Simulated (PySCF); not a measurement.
**doublet KOH+: levels of theory compared**

Aim: a comparison of 6 runs (U-wB97X-V/STO-3G, UB2PLYP/STO-3G, UMP2/STO-3G, NEVPT2(3,3)/STO-3G, UCCSDT/STO-3G, UCISD/STO-3G) of doublet KOH+. Input form: a Python script.

Program for the calculation: PySCF 2.14.0.

12 further runs of the same task are left out: 5 that didn't finish, 7 set aside as unsound or not needed.

### Step 1. The structure to begin with

The species is KOH+ (3 atoms), meant as a doublet with charge +1. SMILES of the parent species: `[OH][K]`. Geometry: relaxed at PBE0-D4/def2-TZVP. That shape belongs to the parent species and isn't relaxed for this state.

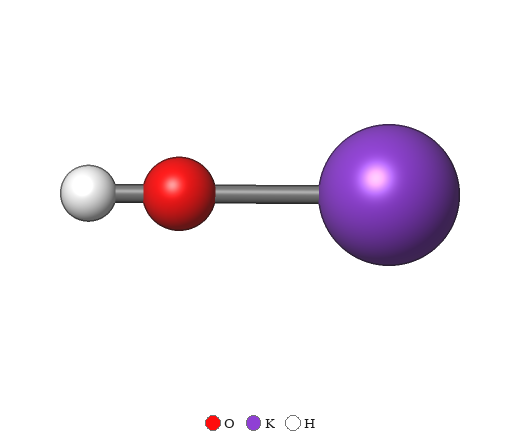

The structure, seen from a chosen angle (oxygen red, potassium purple, hydrogen white).

### Step 2. A single-point energy at U-wB97X-V/STO-3G (run 1)

calc.py reads:

```python
from pyscf import gto, dft

system = gto.Mole()
system.atom = '''
O     -0.696931     0.088439    -0.372087
K      2.947217    -0.596398     1.548442
H     -2.271073     0.385504    -1.201299
'''
system.basis = 'sto-3g'
system.spin = 1
system.unit = 'bohr'
system.charge = 1
system.verbose = 4
system.max_memory = 1860
system.build()

mf = dft.UKS(system)
mf.xc = 'wb97x-v'
mf.conv_tol = 1e-10
mf.nlcgrids.level = 1
mf.grids.level = 5
mf.kernel()
if not mf.converged:
    mf = mf.newton().run(mf.mo_coeff, mf.mo_occ)

e_final = mf.e_tot
print('E = %.10f Eh' % e_final)
```

Run with:

```bash
OMP_NUM_THREADS=1 python calc.py
```

What it wrote:

```text
PySCF version 2.14.0

[INPUT] num. atoms = 3
[INPUT] num. electrons = 27
[INPUT] charge = 1
[INPUT] spin (= nelec alpha-beta = 2S) = 1
[INPUT] symmetry False subgroup None
[INPUT] Mole.unit = bohr
[INPUT] Symbol           X                Y                Z      unit          X                Y                Z       unit  Magmom
[INPUT]  1 O     -0.368800002784   0.046799903357  -0.196899960880 AA   -0.696931000000   0.088439000000  -0.372087000000 Bohr   0.0
[INPUT]  2 K      1.559600072036  -0.315600230238   0.819400218831 AA    2.947217000000  -0.596398000000   1.548442000000 Bohr   0.0
[INPUT]  3 H     -1.201800075936   0.203999931519  -0.635700054301 AA   -2.271073000000   0.385504000000  -1.201299000000 Bohr   0.0

nuclear repulsion = 44.012769314479
number of shells = 11
number of NR pGTOs = 57
number of NR cGTOs = 19
basis = sto-3g
ecp = {}

[... 44 lines left out ...]
WARN: beta  nocc = 13  HOMO -0.434480295607268 >= LUMO -0.434479336348845
[... 1 line left out ...]
WARN: HOMO -0.434479336348846 >= LUMO -0.434479336348845
[... 34 lines left out ...]
converged SCF energy = -668.283477857608  <S^2> = 0.75138131  2S+1 = 2.0013808
E = -668.2834778576 Eh
```

Wall time 9.9 s (1 thread of Arm Neoverse V1, shared host); peak memory 0.19 GiB.

### Step 3. A single-point energy at UB2PLYP/STO-3G (run 2)

calc.py reads:

```python
from pyscf import gto, dft, mp

mol = gto.Mole()
mol.atom = '''
O     -0.696931     0.088439    -0.372087
K      2.947217    -0.596398     1.548442
H     -2.271073     0.385504    -1.201299
'''
mol.verbose = 3
mol.max_memory = 1860
mol.spin = 1
mol.charge = 1
mol.unit = 'bohr'
mol.basis = 'sto-3g'
mol.build()

ks = dft.UKS(mol, xc='0.53*HF + 0.47*B88, 0.73*LYP')
ks.grids.level = 5
ks.conv_tol = 1e-10
ks.kernel()
if not ks.converged:
    ks = ks.newton().run(ks.mo_coeff, ks.mo_occ)

pt = mp.MP2(ks, frozen=6).run()
e_final = ks.e_tot + 0.27 * pt.e_corr
print('PT2 part  %.8f' % (0.27 * pt.e_corr))
print('Final energy', e_final)
```

Run with:

```bash
OMP_NUM_THREADS=1 python calc.py
```

What it wrote:

```text
WARN: HOMO -0.428335376544835 >= LUMO -0.428335376544834

converged SCF energy = -668.092276004559  <S^2> = 0.75215211  2S+1 = 2.002151
E(UMP2) = -668.129197995031  E_corr = -0.0369219904725314
E(SCS-UMP2) = -668.1320353674  E_corr = -0.0397593628409704
PT2 part  -0.00996894
Final energy -668.1022449419863
```

Run time: 2.9 s. Hardware: 1 thread of Arm Neoverse V1, shared host; peak memory 0.19 GiB.

Runs 3 to 5 aren't shown in full; the table further down has their settings and results.

### Step 4. A single-point energy at UCISD/STO-3G (run 6)

job.py reads:

```python
from pyscf import gto, ci

mol = gto.M(
    atom='''
O       -0.368800       0.046800      -0.196900
K        1.559600      -0.315600       0.819400
H       -1.201800       0.204000      -0.635700
''',
    max_memory=1860,
    basis='sto-3g',
    charge=1,
    spin=1,
    verbose=4,
)

mf = mol.UHF()
mf.conv_tol = 1e-10
mf.kernel()
if not mf.converged:
    mf = mf.newton().run(mf.mo_coeff, mf.mo_occ)

cisd = ci.CISD(mf, frozen=6)
cisd.kernel()
e_tot = cisd.e_tot
print('Final energy', e_tot)
```

Run with:

```bash
OMP_NUM_THREADS=1 python job.py
```

What it wrote:

```text
PySCF version 2.14.0

[INPUT] num. atoms = 3
[INPUT] num. electrons = 27
[INPUT] charge = 1
[INPUT] spin (= nelec alpha-beta = 2S) = 1
[INPUT] symmetry False subgroup None
[INPUT] Mole.unit = angstrom
[INPUT] Symbol           X                Y                Z      unit          X                Y                Z       unit  Magmom
[INPUT]  1 O     -0.368800000000   0.046800000000  -0.196900000000 AA   -0.696930994740   0.088439182630  -0.372087073927 Bohr   0.0
[INPUT]  2 K      1.559600000000  -0.315600000000   0.819400000000 AA    2.947216863872  -0.596397564913   1.548441586469 Bohr   0.0
[INPUT]  3 H     -1.201800000000   0.204000000000  -0.635700000000 AA   -2.271072856502   0.385504129411  -1.201298897386 Bohr   0.0

nuclear repulsion = 44.012772912628
number of shells = 11
number of NR pGTOs = 57
number of NR cGTOs = 19
basis = sto-3g
ecp = {}

******** <class 'pyscf.scf.uhf.UHF'> ********
method = UHF
initial guess = minao
damping factor = 0
level_shift factor = 0
DIIS = <class 'pyscf.scf.diis.CDIIS'>
diis_start_cycle = 1
diis_space = 8
diis_damp = 0
SCF conv_tol = 1e-10
SCF conv_tol_grad = None
SCF max_cycles = 50
direct_scf = True
direct_scf_tol = 1e-13
number electrons alpha = 14  beta = 13
Set gradient conv threshold to 1e-05
init E= -666.793829759072
[... the frontier-level lines of each cycle are left out ...]


cycle= 1 E= -667.38598560371  delta_E= -0.592  |g|= 0.116  |ddm|= 1.45
cycle= 2 E= -667.396780636869  delta_E= -0.0108  |g|= 0.0223  |ddm|= 0.174
cycle= 3 E= -667.397297049966  delta_E= -0.000516  |g|= 0.00769  |ddm|= 0.0389
cycle= 4 E= -667.397376817877  delta_E= -7.98e-05  |g|= 0.00328  |ddm|= 0.0156
cycle= 5 E= -667.397398707947  delta_E= -2.19e-05  |g|= 0.000717  |ddm|= 0.0111
cycle= 6 E= -667.397399821038  delta_E= -1.11e-06  |g|= 9.36e-05  |ddm|= 0.00297
cycle= 7 E= -667.397399834599  delta_E= -1.36e-08  |g|= 7.89e-06  |ddm|= 0.000333
cycle= 8 E= -667.397399834676  delta_E= -7.62e-11  |g|= 1.31e-06  |ddm|= 2.16e-05
Extra cycle  E= -667.39739983468  delta_E= -3.87e-12  |g|= 6.04e-07  |ddm|= 2.31e-06
converged SCF energy = -667.39739983468  <S^2> = 0.75373418  2S+1 = 2.0037307

******** <class 'pyscf.ci.ucisd.UCISD'> ********
CISD nocc = (np.int64(8), np.int64(7)), nmo = (13, 13)
frozen orbitals 6
max_cycle = 50
direct = 0
conv_tol = 1e-09
max_cycle = 50
max_space = 12
lindep = 0
nroots = 1
Init t2, MP2 energy = -0.0292173321346039
UCISD converged
E(UCISD) = -667.4353790021845  E_corr = -0.03797916750501376
Final energy -667.4353790021845
```

Wall time 0.85 s (1 thread of Arm Neoverse V1, shared host); peak memory 0.12 GiB.

### Step 5. The series

| run | level | nlc grid | frozen core orbitals | energy (Eh) | HOMO energy (eV) | LUMO energy (eV) | ⟨S²⟩ | wall time |
| --- | --- | --- | --- | --- | --- | --- | --- | --- |
| 1 | U-wB97X-V/STO-3G | 1 | – | -668.283478 | -14.08 | -3.66 | 0.751 | 9.9 s |
| 2 | UB2PLYP/STO-3G | – | 6 | -668.102245 | -13.68 | -3.13 | 0.752 | 2.9 s |
| 3 | UMP2/STO-3G | – | 6 | -667.426617 | -17.11 | -0.49 | 0.754 | 0.81 s |
| 4 | NEVPT2(3,3)/STO-3G | – | – | -667.433203 | – | – | – | 0.95 s |
| 5 | UCCSDT/STO-3G | – | 6 | -667.436320 | -17.11 | -0.49 | 0.754 | 2.4 s |
| 6 | UCISD/STO-3G | – | 6 | -667.435379 | -17.11 | -0.49 | 0.754 | 0.85 s |

### Step 6. Outcome

| quantity | value |
| --- | --- |
| run 6: total energy | -667.43538 Eh |
| run 6: HOMO energy (Hartree–Fock orbitals) (highest over α and β) | -17.11 eV |
| run 6: LUMO energy (Hartree–Fock orbitals) (lowest over α and β) | -0.49 eV |
| run 6: correlation energy (6 core orbitals frozen) | -38.0 mEh |
| run 6: ⟨S²⟩ of the reference determinant | 0.754 |

What this shows: Totals of different functionals can't be ranked against each other. In runs 1, 2, 3, 4, 5, 6 the basis is minimal, so the values are rough. All runs together took 18 s, the longest 9.9 s.
